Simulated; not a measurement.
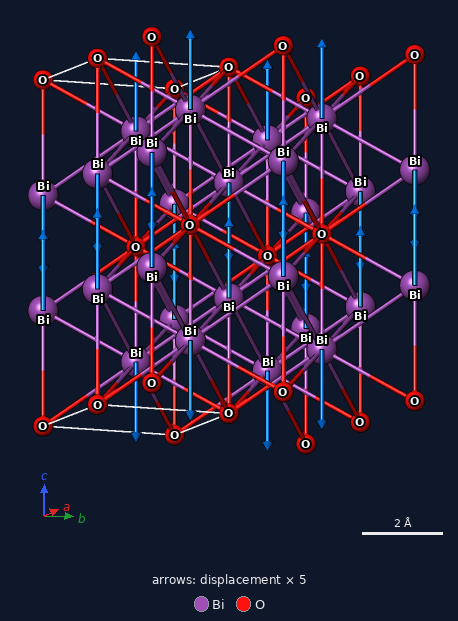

A relaxation of solid Bi2O (a generated structure, set up in I4/mmm) (coarse preliminary run). The starting structure is drawn; blue arrows show the displacements (the part carried along by the change of the cell is left out), magnified 5 times.

A ball-and-stick model of the conventional cell (2 times the calculation's cell), repeated 2 × 2 × 1 with one cell outlined, seen from a free direction. Lengths and directions refer to the drawn axes.

Level of theory: DFT PBE, scalar-relativistic, plane waves, PAW.

The input:
```yaml
crystal:
  lattice:
    - [-1.80055207, 1.80055207, 4.44280829]
    - [1.80055207, -1.80055207, 4.44280829]
    - [1.80055207, 1.80055207, -4.44280829]
  atoms:
    - { symbol: Bi, position: [0.33329999, 0.33329999, 0.0] }
    - { symbol: Bi, position: [0.66670001, 0.66670001, 0.0] }
    - { symbol: O, position: [0.0, 0.0, 0.0] }
basis:
  ecutwfc: 420
kpoints:
  mp_grid: { grid: [6, 6, 6] }
hamiltonian:
  xc: pbe
scf:
  occupations: { method: gaussian, width: 0.1 }
  lower_state_search: "off"
output:
  forces: true
  stress: true
  eigenvalues: true
relax:
  adjacent_minimum: "off"
  f_tol: 0.04
  max_steps: 70
  cell: { stress_tol: 0.4 }
```

Launched with:
```bash
dft run input.yaml --threads 1 --pin off --max-ram 2560MiB --backend cpu --events-out ev --progress --plain --runs-dir out
```

Question: Which element moves most?

Answer: Bismuth: up to 0.42 Å, against 0.00 Å for oxygen.

Question: What did the optimiser do to the structure, and how much energy did it gain?

Answer: After 13 accepted moves (16 points after the start) the energy has fallen by 433 meV per atom. The largest force component goes from 1.8 to 0.0016 eV/Å. The pressure goes from 17.35 to 0.07 GPa. The SCF was repeated 3 times at an unchanged geometry on a basis and grid sized afresh for the cell, which shifted the energy by 37.1 meV per atom at most. The largest moves relative to the cell, 0.42 Å, are those of Bi1 and Bi2. Bi2 goes along −c. O stays in place. Cell: a = b 3.601 → 3.275 Å (−9.0 %), c 8.886 → 12.103 Å (+36.2 %). Volume +12.7 %. Among the contacts that change: Bi1–O3 2.962 → 4.452 Å, Bi1–Bi2 2.945 → 3.674 Å, Bi1–Bi2 (another image) 2.962 → 3.199 Å, Bi1–O3 (another image) 2.946 → 2.815 Å. The space group stays I4/mmm (No. 139). The run took 52 s on 1 thread of Intel(R) Xeon(R) Processor @ 2.70GHz, with other jobs on the host, peak memory 0.38 GiB.
